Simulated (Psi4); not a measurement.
## Energy and gradient calculation of CH$_{4}$GaO

The run: energy and gradient calculation of CH$_{4}$GaO, multiplicity 2. Method and program: B3LYP/def2-SVPD, UKS (Psi4 1.11).

The geometry comes from this level: PBE0-D4/def2-TZVP.

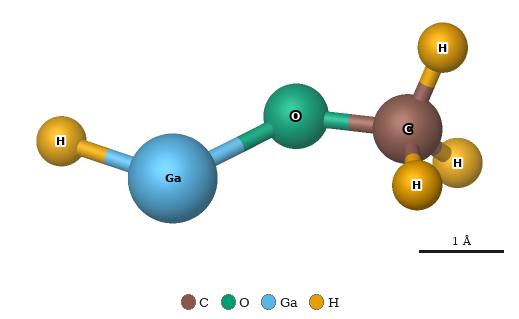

**Figure 1.** The structure as given in the input (ball-and-stick view, seen at a tilt). Sticks mark near contacts. Bond lengths as drawn: C–H 1.10 Å, C–O 1.40 Å, Ga–H 1.60 Å and Ga–O 1.79 Å.

### The input (ch4gao.dat)
```
memory 1600 mb

molecule m {
  0 2
  C     -0.579900     0.843500    -0.069000
  O      0.330900    -0.104600     0.414200
  Ga     0.839900    -1.651900    -0.329800
  H     -1.018700     0.567700    -1.036200
  H     -0.081800     1.811900    -0.190000
  H     -1.399300     0.973100     0.646800
  H      1.908900    -2.439800     0.564100
  symmetry c1
}

set {
  basis     def2-SVPD
  reference uks
  scf_type  df
}

e, wfn = gradient("b3lyp", return_wfn=True)
print_variables()
```

Machine: 1 thread of Intel Xeon @ 2.90GHz (Ice Lake), 64 GiB of memory available, shared host.

Launch command:
```bash
psi4 ch4gao.dat ch4gao.out -n 1
```

### What the program printed
```
Psi4 1.11 release

gradient() will perform analytic gradient computation.

   => Loading Basis Set <=

    Name: DEF2-SVPD
    Role: ORBITAL
    Keyword: BASIS

         ---------------------------------------------------------
                                   SCF
                              UKS Reference
                        1 Threads,   1525 MiB Core
         ---------------------------------------------------------

  ==> Geometry <==

    Molecular point group: c1
    Full point group: C1

    Geometry (in Angstrom), charge = 0, multiplicity = 2:

       Center              X                  Y                   Z               Mass
    ------------   -----------------  -----------------  -----------------  -----------------
         C           -1.130945044213     1.878540401709     0.098901733312    12.000000000000
         O           -0.220145044213     0.930440401709     0.582101733312    15.994914619570
         GA           0.288854955787    -0.616859598291    -0.161898266688    68.925573500000
         H           -1.569745044213     1.602740401709    -0.868298266688     1.007825032230
         H           -0.632845044213     2.846940401709    -0.022098266688     1.007825032230
         H           -1.950345044213     2.008140401709     0.814701733312     1.007825032230
         H            1.357854955787    -1.404759598291     0.732001733312     1.007825032230

  Running in c1 symmetry.

  Rotational constants: A =      1.71825  B =      0.12891  C =      0.12268 [cm^-1]
  Rotational constants: A =  51511.86990  B =   3864.66153  C =   3677.73025 [MHz]
  Nuclear repulsion =  168.800245566799077

  Charge       = 0
  Multiplicity = 2
  Electrons    = 49
  Nalpha       = 25
  Nbeta        = 24

  ==> Algorithm <==

  SCF Algorithm Type is DF.
  DIIS enabled.
  MOM disabled.
  Fractional occupation disabled.
  Guess Type is SAD.
  Energy threshold   = 1.00e-08
  Density threshold  = 1.00e-08
  Integral threshold = 1.00e-12

  ==> Primary Basis <==

  Basis Set: DEF2-SVPD
    Blend: DEF2-SVPD
    Number of shells: 47
    Number of basis functions: 113
    Number of Cartesian functions: 121
    Spherical Harmonics?: true
    Max angular momentum: 2

  ==> DFT Potential <==

   => LibXC <=

    Version 7.1.2

   => Composite Functional: B3LYP <=

    B3LYP Hyb-GGA Exchange-Correlation Functional

    Deriv               =              1
    GGA                 =           TRUE
    Meta                =          FALSE

    Exchange Hybrid     =           TRUE
    MP2 Hybrid          =          FALSE

   => Exchange Functionals <=

    0.0800   Slater exchange
    0.7200         Becke 88

   => Exact (HF) Exchange <=

    0.2000               HF

   => Correlation Functionals <=

    0.1900   Vosko, Wilk & Nusair (VWN5_RPA)
    0.8100   Lee, Yang & Parr

   => LibXC Density Thresholds  <==

    XC_HYB_GGA_XC_B3LYP:  1.00E-15

   => Molecular Quadrature <=

    Radial Scheme          =       TREUTLER
    Pruning Scheme         =           NONE
    Nuclear Scheme         =       TREUTLER

    Blocking Scheme        =         OCTREE
    BS radius alpha        =              1
    Pruning alpha          =              1
    Radial Points          =             75
    Spherical Points       =            302
    Total Points           =         152809
    Total Blocks           =           1214
    Max Points             =            256
    Max Functions          =            112
    Weights Tolerance      =       1.00E-15

   => Loading Basis Set <=

    Name: (DEF2-SVPD AUX)
    Role: JKFIT
    Keyword: DF_BASIS_SCF

  ==> Integral Setup <==

  DFHelper Memory: AOs need 0.051 GiB; user supplied 0.701 GiB.
  SCF_SUBTYPE=INCORE selected. In-core MEM_DF algorithm will be used.
  Using in-core AOs.

  ==> MemDFJK: Density-Fitted J/K Matrices <==

    J tasked:                   Yes
    K tasked:                   Yes
    wK tasked:                   No
    Memory [MiB]:               717
    Algorithm:                 Core
    Schwarz Cutoff:           1E-12
    Mask sparsity (%):       0.9241
    Fitting Condition:        1E-10

   => Auxiliary Basis Set <=

  Basis Set: (DEF2-SVPD AUX)
    Blend: DEF2-UNIVERSAL-JKFIT
    Number of shells: 134
    Number of basis functions: 490
    Number of Cartesian functions: 633
    Spherical Harmonics?: true
    Max angular momentum: 5

  Cached 100.0% of DFT collocation blocks in 0.417 [GiB].

  Minimum eigenvalue in the overlap matrix is 3.4525529086E-04.
  Reciprocal condition number of the overlap matrix is 4.1201465450E-05.
    Using symmetric orthogonalization.

  ==> Pre-Iterations <==

  SCF Guess: Superposition of Atomic Densities via on-the-fly atomic UHF (no occupation information).

   -------------------------
    Irrep   Nso     Nmo
   -------------------------
     A        113     113
   -------------------------
    Total     113     113
   -------------------------

  ==> Iterations <==

                           Total Energy        Delta E     RMS |[F,P]|

   @DF-UKS iter SAD: -2036.55661461910654   -2.03656e+03   0.00000e+00
   @DF-UKS iter   1: -2038.49059412586257   -1.93398e+00   2.27466e-02 ADIIS/DIIS
   @DF-UKS iter   2: -1989.90154098514950    4.85891e+01   7.56303e-02 ADIIS/DIIS
   @DF-UKS iter   3: -2039.39152868355086   -4.94900e+01   1.85396e-02 ADIIS/DIIS
   @DF-UKS iter   4: -2040.19308373575814   -8.01555e-01   4.13774e-03 ADIIS/DIIS
   @DF-UKS iter   5: -2040.26024526929450   -6.71615e-02   2.28588e-03 ADIIS/DIIS
   @DF-UKS iter   6: -2040.28490847678995   -2.46632e-02   4.35685e-04 ADIIS/DIIS
   @DF-UKS iter   7: -2040.28595143554207   -1.04296e-03   9.76812e-05 DIIS
   @DF-UKS iter   8: -2040.28601631256311   -6.48770e-05   2.11556e-05 DIIS
   @DF-UKS iter   9: -2040.28601902100081   -2.70844e-06   6.18039e-06 DIIS
   @DF-UKS iter  10: -2040.28601947444736   -4.53447e-07   1.92944e-06 DIIS
   @DF-UKS iter  11: -2040.28601953518432   -6.07370e-08   5.33089e-07 DIIS
   @DF-UKS iter  12: -2040.28601953973771   -4.55339e-09   1.65669e-07 DIIS
   @DF-UKS iter  13: -2040.28601954011788   -3.80169e-10   3.53389e-08 DIIS
   @DF-UKS iter  14: -2040.28601954014334   -2.54659e-11   9.38041e-09 DIIS
  Energy and wave function converged.

  ==> Post-Iterations <==

   Electrons on quadrature grid:
      Nalpha   =   24.9999975006 ; deviation = -2.499e-06
      Nbeta    =   23.9999970748 ; deviation = -2.925e-06
      Ntotal   =   48.9999945754 ; deviation = -5.425e-06

   @Spin Contamination Metric:   3.794278846E-03
   @S^2 Expected:                7.500000000E-01
   @S^2 Observed:                7.537942788E-01
   @S   Expected:                5.000000000E-01
   @S   Observed:                5.000000000E-01

    Orbital Energies [Eh]
    ---------------------

    Alpha Occupied:

       1A   -372.530441     2A    -45.912016     3A    -40.677969
       4A    -40.676263     5A    -40.674793     6A    -19.134364
       7A    -10.230221     8A     -5.502007     9A     -3.790877
      10A     -3.785690    11A     -3.781946    12A     -0.988077
      13A     -0.841965    14A     -0.840471    15A     -0.837867
      16A     -0.837841    17A     -0.832616    18A     -0.659809
      19A     -0.491217    20A     -0.442631    21A     -0.440590
      22A     -0.380379    23A     -0.310141    24A     -0.285659
      25A     -0.208905

    Alpha Virtual:

      26A     -0.058882    27A      0.009991    28A      0.016831
      29A      0.043578    30A      0.054199    31A      0.075859
      32A      0.082844    33A      0.090959    34A      0.095860
      35A      0.119238    36A      0.124168    37A      0.129715
      38A      0.159131    39A      0.178630    40A      0.182824
      41A      0.185355    42A      0.194063    43A      0.213749
      44A      0.247708    45A      0.265870    46A      0.280826
      47A      0.292834    48A      0.310661    49A      0.319761
      50A      0.334567    51A      0.335554    52A      0.347129
      53A      0.349955    54A      0.357375    55A      0.371792
      56A      0.389150    57A      0.397403    58A      0.413326
      59A      0.433777    60A      0.447787    61A      0.489581
      62A      0.492366    63A      0.508863    64A      0.515163
      65A      0.531487    66A      0.542366    67A      0.562204
      68A      0.615301    69A      0.639519    70A      0.656423
      71A      0.710135    72A      0.764112    73A      0.765699
      74A      0.797244    75A      0.886771    76A      0.908684
      77A      0.957660    78A      0.980844    79A      1.005667
      80A      1.046286    81A      1.069740    82A      1.135602
      83A      1.475635    84A      1.477533    85A      1.569650
      86A      1.635010    87A      1.666950    88A      1.698067
      89A      1.711854    90A      1.793068    91A      1.807369
      92A      1.883021    93A      1.918427    94A      1.930957
      95A      1.969935    96A      1.990240    97A      2.053981
      98A      2.104820    99A      2.143281   100A      2.163868
     101A      2.265275   102A      2.336278   103A      2.418949
     104A      2.448861   105A      2.529993   106A      2.744962
     107A      2.873063   108A      2.921660   109A      3.027728
     110A      3.041210   111A      3.099894   112A      3.238507
     113A      3.481184

    Beta Occupied:

       1A   -372.529422     2A    -45.911356     3A    -40.677654
       4A    -40.675131     5A    -40.674119     6A    -19.131163
       7A    -10.230284     8A     -5.500108     9A     -3.789296
      10A     -3.782796    11A     -3.781426    12A     -0.981644
      13A     -0.839005    14A     -0.837698    15A     -0.836445
      16A     -0.835060    17A     -0.830011    18A     -0.658248
      19A     -0.482944    20A     -0.442176    21A     -0.437092
      22A     -0.356949    23A     -0.293848    24A     -0.283658

    Beta Virtual:

      25A     -0.115493    26A     -0.046352    27A      0.013849
      28A      0.021876    29A      0.045259    30A      0.064191
      31A      0.079742    32A      0.084822    33A      0.091454
      34A      0.101765    35A      0.120354    36A      0.128667
      37A      0.134705    38A      0.161626    39A      0.183407
      40A      0.187361    41A      0.187393    42A      0.198849
      43A      0.217385    44A      0.252079    45A      0.273162
      46A      0.284852    47A      0.294945    48A      0.318843
      49A      0.325948    50A      0.334798    51A      0.336049
      52A      0.349537    53A      0.351402    54A      0.359866
      55A      0.371681    56A      0.393039    57A      0.400995
      58A      0.417041    59A      0.438162    60A      0.448536
      61A      0.497572    62A      0.502724    63A      0.509782
      64A      0.518578    65A      0.536007    66A      0.553584
      67A      0.567307    68A      0.620080    69A      0.647119
      70A      0.659661    71A      0.720796    72A      0.767733
      73A      0.777325    74A      0.799269    75A      0.891280
      76A      0.920602    77A      0.958668    78A      0.989586
      79A      1.004997    80A      1.049173    81A      1.071923
      82A      1.138033    83A      1.476507    84A      1.483056
      85A      1.570406    86A      1.641009    87A      1.667025
      88A      1.720990    89A      1.727403    90A      1.812934
      91A      1.822447    92A      1.890388    93A      1.921654
      94A      1.931132    95A      1.975384    96A      1.991124
      97A      2.055811    98A      2.115787    99A      2.147859
     100A      2.176093   101A      2.268619   102A      2.337422
     103A      2.433940   104A      2.449151   105A      2.531917
     106A      2.745524   107A      2.880078   108A      2.927662
     109A      3.030562   110A      3.042578   111A      3.100653
     112A      3.245033   113A      3.484293

    Final Occupation by Irrep:
              A
    DOCC [    24 ]
    SOCC [     1 ]
    NA   [    25 ]
    NB   [    24 ]

  @DF-UKS Final Energy: -2040.28601954014334

   => Energetics <=

    Nuclear Repulsion Energy =            168.8002455667990773
    One-Electron Energy =               -3176.8159919740396617
    Two-Electron Energy =                1040.6703778838887047
    DFT Exchange-Correlation Energy =     -72.9406510167916196
    Empirical Dispersion Energy =           0.0000000000000000
    VV10 Nonlocal Energy =                  0.0000000000000000
    Total Energy =                      -2040.2860195401433430

  UHF NO Occupations:
  HONO-2 :   23  A 1.9997229
  HONO-1 :   24  A 1.9985415
  HONO-0 :   25  A 1.0000000
  LUNO+0 :   26  A 0.0014585
  LUNO+1 :   27  A 0.0002771
  LUNO+2 :   28  A 0.0001110
  LUNO+3 :   29  A 0.0000235

Computation Completed

Properties will be evaluated at   0.000000,   0.000000,   0.000000 [a0]

Properties computed using the SCF density matrix

 Multipole Moments:

 ------------------------------------------------------------------------------------
     Multipole            Electronic (a.u.)      Nuclear  (a.u.)        Total (a.u.)
 ------------------------------------------------------------------------------------

 L = 1.  Multiply by 2.5417464519 to convert [e a0] to [Debye]
 Dipole X            :          4.2813497           -4.5115457           -0.2301960
 Dipole Y            :         -8.8501510            8.7781174           -0.0720336
 Dipole Z            :         -2.1103388            1.6774814           -0.4328574
 Magnitude           :                                                    0.4955246

 ------------------------------------------------------------------------------------

	total time  =         16 seconds =       0.27 minutes

         ------------------------------------------------------------
                                   SCF GRAD
         ------------------------------------------------------------

  ==> Geometry <==

    Molecular point group: c1
    Full point group: C1

    Geometry (in Angstrom), charge = 0, multiplicity = 2:

       Center              X                  Y                   Z               Mass
    ------------   -----------------  -----------------  -----------------  -----------------
         C           -1.130945044213     1.878540401709     0.098901733312    12.000000000000
         O           -0.220145044213     0.930440401709     0.582101733312    15.994914619570
         GA           0.288854955787    -0.616859598291    -0.161898266688    68.925573500000
         H           -1.569745044213     1.602740401709    -0.868298266688     1.007825032230
         H           -0.632845044213     2.846940401709    -0.022098266688     1.007825032230
         H           -1.950345044213     2.008140401709     0.814701733312     1.007825032230
         H            1.357854955787    -1.404759598291     0.732001733312     1.007825032230

  Nuclear repulsion =  168.800245566799077

  ==> Basis Set <==

  Basis Set: DEF2-SVPD
    Blend: DEF2-SVPD
    Number of shells: 47
    Number of basis functions: 113
    Number of Cartesian functions: 121
    Spherical Harmonics?: true
    Max angular momentum: 2

  ==> DFJKGrad: Density-Fitted SCF Gradients <==

    Gradient:                    1
    J tasked:                  Yes
    K tasked:                  Yes
    wK tasked:                  No
    Integrals threads:           1
    Memory [MiB]:             1144
    Schwarz Cutoff:          1E-12
    Fitting Condition:       1E-10

   => Auxiliary Basis Set <=

  Basis Set: (DEF2-SVPD AUX)
    Blend: DEF2-UNIVERSAL-JKFIT
    Number of shells: 134
    Number of basis functions: 490
    Number of Cartesian functions: 633
    Spherical Harmonics?: true
    Max angular momentum: 5

  ==> DFT Potential <==

   => LibXC <=

    Version 7.1.2

   => Composite Functional: B3LYP <=

    B3LYP Hyb-GGA Exchange-Correlation Functional

    Deriv               =              1
    GGA                 =           TRUE
    Meta                =          FALSE

    Exchange Hybrid     =           TRUE
    MP2 Hybrid          =          FALSE

   => Exchange Functionals <=

    0.0800   Slater exchange
    0.7200         Becke 88

   => Exact (HF) Exchange <=

    0.2000               HF

   => Correlation Functionals <=

    0.1900   Vosko, Wilk & Nusair (VWN5_RPA)
    0.8100   Lee, Yang & Parr

   => LibXC Density Thresholds  <==

    XC_HYB_GGA_XC_B3LYP:  1.00E-15

   => Molecular Quadrature <=

    Radial Scheme          =       TREUTLER
    Pruning Scheme         =           NONE
    Nuclear Scheme         =       TREUTLER

    Blocking Scheme        =         OCTREE
    BS radius alpha        =              1
    Pruning alpha          =              1
    Radial Points          =             75
    Spherical Points       =            302
    Total Points           =         152809
    Total Blocks           =           1214
    Max Points             =            256
    Max Functions          =            112
    Weights Tolerance      =       1.00E-15

  -Total Gradient:
     Atom            X                  Y                   Z
    ------   -----------------  -----------------  -----------------
       1        0.000593606039    -0.002106542524    -0.001158917262
       2       -0.000247106157    -0.003474389755    -0.003879403150
       3       -0.002371866513     0.008364860131     0.004617595547
       4        0.001677155807     0.001453060999     0.004106899732
       5       -0.001988293197    -0.004492283126     0.000639410446
       6        0.003808114214    -0.000785527774    -0.003058707553
       7       -0.001387859675     0.000926574208    -0.001249310597

	total time  =          3 seconds =       0.05 minutes

  Variable Map:
  ----------------------------------------------------------------------------
  "CURRENT ENERGY"              =>   -2040.286019540143
  "CURRENT REFERENCE ENERGY"    =>   -2040.286019540143
  "DD SOLVATION ENERGY"         =>       0.000000000000
  "DFT FUNCTIONAL TOTAL ENERGY" =>   -2040.286019540143
  "DFT TOTAL ENERGY"            =>   -2040.286019540143
  "DFT VV10 ENERGY"             =>       0.000000000000
  "DFT XC ENERGY"               =>     -72.940651016792
  "GRID ELECTRONS ALPHA"        =>      24.999997500572
  "GRID ELECTRONS BETA"         =>      23.999997074831
  "GRID ELECTRONS TOTAL"        =>      48.999994575403
  "NUCLEAR REPULSION ENERGY"    =>     168.800245566799
  "ONE-ELECTRON ENERGY"         =>   -3176.815991974040
  "PCM POLARIZATION ENERGY"     =>       0.000000000000
  "PE ENERGY"                   =>       0.000000000000
  "SCF ITERATION ENERGY"        =>   -2040.286019540143
  "SCF ITERATIONS"              =>      14.000000000000
  "SCF TOTAL ENERGY"            =>   -2040.286019540143
  "TWO-ELECTRON ENERGY"         =>    1040.670377883889
  "XC GRID RADIAL POINTS"       =>      75.000000000000
  "XC GRID SPHERICAL POINTS"    =>     302.000000000000
  "XC GRID TOTAL POINTS"        =>  152809.000000000000

  Array Variable Map:
  ----------------------------------------------------------------------------
  "CURRENT DIPOLE"              =>      -0.230196030997 ... -0.432857396533 1 by 3
  "CURRENT GRADIENT"            =>       0.000593606039 ... -0.001249310597 7 by 3
  "DFT TOTAL GRADIENT"          =>       0.000593606039 ... -0.001249310597 7 by 3
  "SCF DIPOLE"                  =>      -0.230196030997 ... -0.432857396533 1 by 3
  "SCF TOTAL ENERGIES"          =>   -2036.556614619107 ... -2040.286019540143 1 by 15
  "SCF TOTAL GRADIENT"          =>       0.000593606039 ... -0.001249310597 7 by 3

    Psi4 run time: 0:00:19.79
```

### Results in brief

- outcome: converged
- total energy: −2040.286020 hartree
- basis functions: 113
- largest force: 0.506 eV/Å
- ⟨S²⟩: 0.754
- dipole moment: 1.26 D
- wall time: 21 s
- peak memory: 0.69 GiB
